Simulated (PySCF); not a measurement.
**UHF/def2-SVP (density fitting with cc-pvtz-jkfit) run of C3H2FO (SMILES O=[C]/C=C/F)**

What is the vertical doublet–quartet gap of C3H2FO at UHF/def2-SVP (density fitting with cc-pvtz-jkfit)? Input form: a Python script.

Program for the calculation: PySCF 2.14.0.

2 further runs of the same task are left out: 2 set aside as unsound or not needed.

## Step 1: The molecule

C3H2FO: 7 atoms, total charge 0, spin state doublet. As SMILES, `O=[C]/C=C/F`. The coordinates come from a GFN2-xTB relaxation. This is one conformer, not always the lowest.

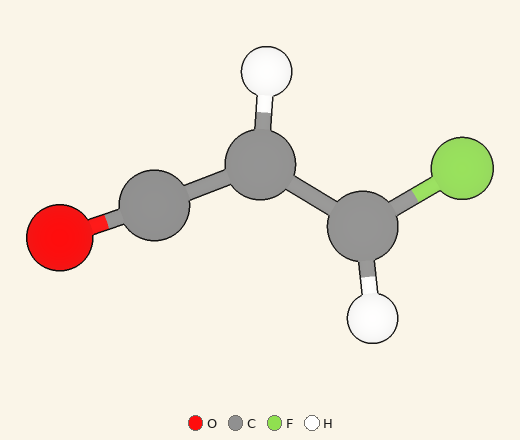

Viewed from a chosen angle; oxygen red, carbon grey, fluorine green, hydrogen white.

## Step 2: A single-point energy at UHF/def2-SVP (density fitting with cc-pvtz-jkfit)

geometry.xyz reads:

```xyz
7

O     -1.010980    -2.147980     0.987550
C     -0.707920    -1.098670     0.578960
C     -0.406520     0.112670     0.135760
C      0.778270     0.530630    -0.455700
F      0.885440     1.813770    -0.846400
H     -1.185490     0.856020     0.253470
H      1.647190    -0.066440    -0.653640
```

run.py reads:

```python
from pyscf import gto, scf

mol = gto.M(
    atom='geometry.xyz',
    verbose=3,
    basis='def2-svp',
    max_memory=1860,
    spin=1,
)

calc0 = scf.UHF(mol)
calc0 = calc0.density_fit(auxbasis='cc-pvtz-jkfit')
calc0.conv_tol = 1e-10
calc0.kernel()
if not calc0.converged:
    calc0 = calc0.newton().run(calc0.mo_coeff, calc0.mo_occ)

energy = calc0.e_tot
print('E(%s) = %.9f' % ('HF', energy))
```

Run with:

```
$ OMP_NUM_THREADS=1 python run.py
```

The log of the run:

```text
converged SCF energy = -288.757506950446  <S^2> = 0.86223387  2S+1 = 2.10925
E(HF) = -288.757506950
```

Wall time 2.4 s (1 thread of Arm Neoverse V1, shared host); peak memory 0.13 GiB.

## Step 3: The quartet at the same level

input.py reads:

```python
from pyscf import gto

system = gto.M(
    atom=[
    ('O', (-1.010980, -2.147980, 0.987550)),
    ('C', (-0.707920, -1.098670, 0.578960)),
    ('C', (-0.406520, 0.112670, 0.135760)),
    ('C', (0.778270, 0.530630, -0.455700)),
    ('F', (0.885440, 1.813770, -0.846400)),
    ('H', (-1.185490, 0.856020, 0.253470)),
    ('H', (1.647190, -0.066440, -0.653640)),
],
    max_memory=1860,
    spin=3,
    verbose=3,
    basis='def2-svp',
)

myscf = system.UHF()
myscf = myscf.density_fit(auxbasis='cc-pvtz-jkfit')
myscf.conv_tol = 1e-10
myscf.kernel()
if not myscf.converged:
    myscf = myscf.newton().run(myscf.mo_coeff, myscf.mo_occ)

energy = myscf.e_tot
print('E(%s) = %.9f' % ('HF', energy))
```

Run with:

```
$ OMP_NUM_THREADS=1 python input.py
```

The log of the run:

```text
WARN: HOMO 0.0153277596412975 >= LUMO -0.286332215486104

converged SCF energy = -288.619568728573  <S^2> = 3.8177409  2S+1 = 4.0337282
E(HF) = -288.619568729
```

Run time: 2.5 s. Hardware: 1 thread of Arm Neoverse V1, shared host; peak memory 0.15 GiB.

## Step 4: Results

At UHF/def2-SVP (density fitting with cc-pvtz-jkfit):

```
                                        quantity          value
                           doublet: total energy  -288.75751 Eh
                          doublet: dipole moment         0.20 D
     doublet: HOMO energy (highest over α and β)       -8.24 eV
      doublet: LUMO energy (lowest over α and β)        2.88 eV
                                   doublet: ⟨S²⟩          0.862
                           quartet: total energy  -288.61957 Eh
                          quartet: dipole moment         1.53 D
     quartet: HOMO energy (highest over α and β)       -7.46 eV
      quartet: LUMO energy (lowest over α and β)       -0.86 eV
                                   quartet: ⟨S²⟩          3.818
vertical energy of the quartet above the doublet       3.753 eV
```

**Reading.** At this shape the quartet lies 3.75 eV (87 kcal/mol) above the doublet. ⟨S²⟩ (doublet) is 0.86 where a pure doublet has 0.75: the reference is spin-contaminated.
